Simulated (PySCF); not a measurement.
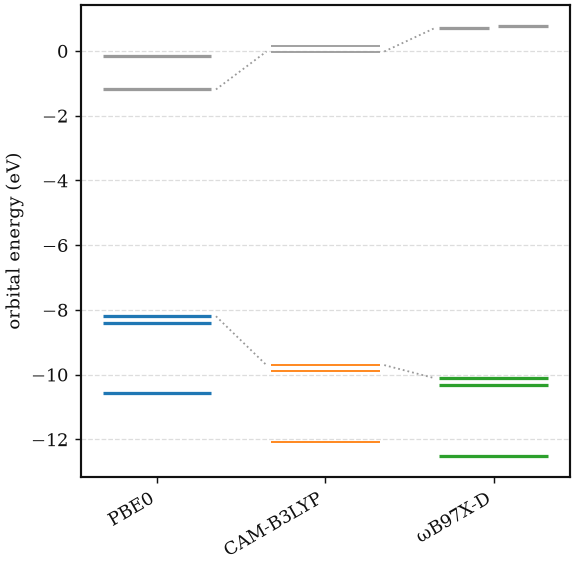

Frontier orbital energies of C₂H₄O₂ (hydroxy acetaldehyde), SMILES O=CCO at one geometry, aug-cc-pVTZ, PySCF, at a PBE0-D3(BJ)/def2-TZVP geometry (no frequency check). Empty levels are grey, levels within 0.1 eV stand side by side; all columns show the same few orbitals around the gap. Dotted lines join the HOMOs and the LUMOs.

> How do the frontier levels move from column to column?

The separation grows from 7.01 eV (PBE0) to 10.82 eV (ωB97X-D).

```tsv
level	HOMO (eV)	LUMO (eV)	separation (eV)
PBE0	−8.20	−1.19	7.01
CAM-B3LYP	−9.71	−0.02	9.69
ωB97X-D	−10.11	0.71	10.82
```

Caveats, for all or some of the runs: empty levels above zero depend strongly on the basis; one conformer of a flexible molecule.

Time and hardware: 3 timed runs behind this (inputs of 8 atoms) took 28 to 99 s of wall time each, on one thread of Arm Neoverse V2. The hosts were shared, so the times are rough.
